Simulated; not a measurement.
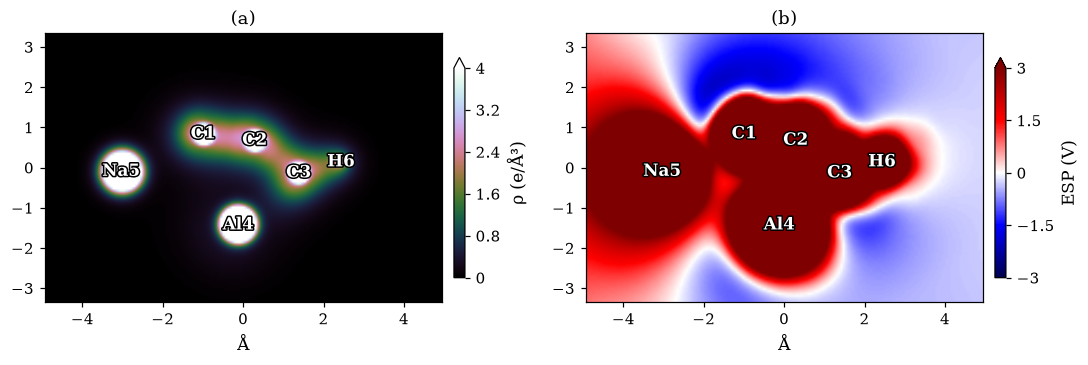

The picture shows: C$_{3}$HAlNa (doublet). (a) total electron density; (b) electrostatic potential on the molecular plane.

Geometry: B3LYP/6-31G*.

Theory: isolated molecule in a Gaussian basis; Kohn-Sham density functional theory, functional PBE0.

```xyz
6

C    -1.4225   -0.4094    2.8801
C    -1.0587   -1.3413    2.0631
C    -0.6249   -1.7390    0.8356
Al   -0.7834    0.2369    0.6347
Na   -1.7838    1.7746    3.2456
H    -0.4017   -2.7389    0.4858
```

Question: Read the bonding off the picture.

Answer: The section cuts through C, Al, Na and H sites.
C–C (1.29 Å): the density is about 2.5 e/Å³ at the midpoint.
C–Al (1.99 Å): ρ is about 0.59 e/Å³ halfway.
C–Na (2.24 Å): the density is about 0.28 e/Å³ at the midpoint.
C–H (1.08 Å): ρ is about 2 e/Å³ halfway.
C–C (1.36 Å): ρ is about 2.1 e/Å³ halfway.
Outside the dense part of the molecule the potential is most negative (−1.9 V) near C1.

Time and hardware: the run behind this (6 atoms in its input) needed 14 s of wall time on one thread of Intel Xeon 6975P-C (Granite Rapids). The host was shared with other jobs. The program was a development build.
